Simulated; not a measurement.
```
Al Sb P
1.0
     5.07035    0.00000    0.00000
    -2.53517    4.39105    0.00000
     0.00000    0.00000   14.85653
Al Sb P
6 3 9
Direct
  0.33333 0.66667 0.25920
  0.00000 0.00000 0.59253
  0.66667 0.33333 0.92587
  0.33333 0.66667 0.07413
  0.00000 0.00000 0.40747
  0.66667 0.33333 0.74080
  0.00000 0.00000 0.00000
  0.66667 0.33333 0.33333
  0.33333 0.66667 0.66667
  0.83333 0.16667 0.16667
  0.50000 0.50000 0.50000
  0.16667 0.83333 0.83333
  0.33333 0.16667 0.16667
  0.00000 0.50000 0.50000
  0.66667 0.83333 0.83333
  0.83333 0.66667 0.16667
  0.50000 0.00000 0.50000
  0.16667 0.33333 0.83333
```

Space group R-3m; a cell that goes back to a database of computed crystals (as listed there, or changed since), not necessarily the ambient phase; started from the Li2GaCu3-166 prototype, which need not be the ambient phase.

Theory: DFT, PBEsol, plane waves, PAW.

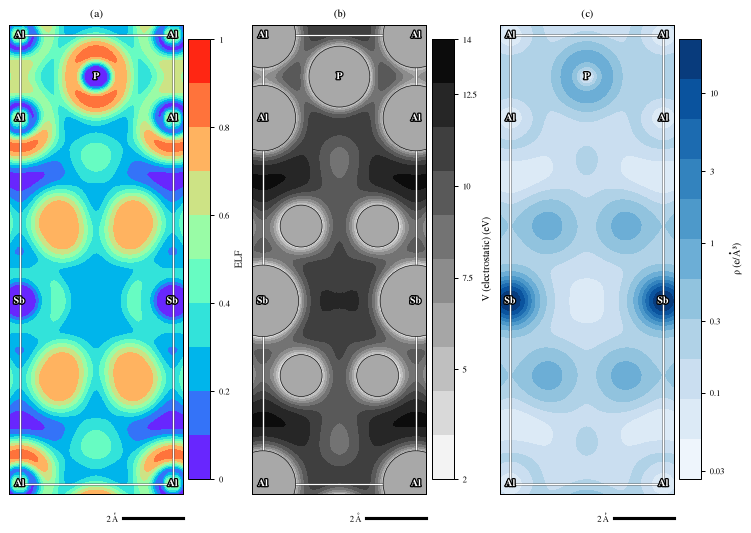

Al$_{2}$SbP$_{3}$. (a) ELF; (b) electrostatic potential energy of an electron; (c) valence electron density on the (100) plane of the conventional cell. Grey discs cover the atomic cores in the potential map.

In a PAW calculation such maps are meaningful between the atoms, not at the nuclei.

Question: What do the fields say about this system?

Answer:
- The section cuts through Al, Sb and P sites.
- Atoms just off the plane (P, 0.7 Å away) can leave unmarked features too.
- Al–Al (2.75 Å): the density is about 0.21 e/Å³ at the midpoint; the ELF peaks at about 0.70 between the atoms.
- Al–P (2.88 Å): the density is about 0.21 e/Å³ at the midpoint; the ELF peaks at about 0.80 in the valence shell of P, 0.8 Å from its nucleus, and drops to about 0.40 between the two atoms.
- Between the atoms the lowest density in this plane is 0.05 e/Å³.
- Outside the cores the potential energy rises away from the atoms and is highest about 2.0 Å from the nearest atoms; its zero is arbitrary.

Cost: the PBEsol relaxation behind this (6 atoms in its input) took 31 s (wall time) on 2 threads of Arm Neoverse V1, with a peak memory of 0.42 GiB. Launch command: `dft run input.yaml --threads 2 --pin off --max-ram 2211MiB --backend cpu --events-out ev --progress --plain --runs-dir out`. The host was shared with other jobs. The program was a development build.
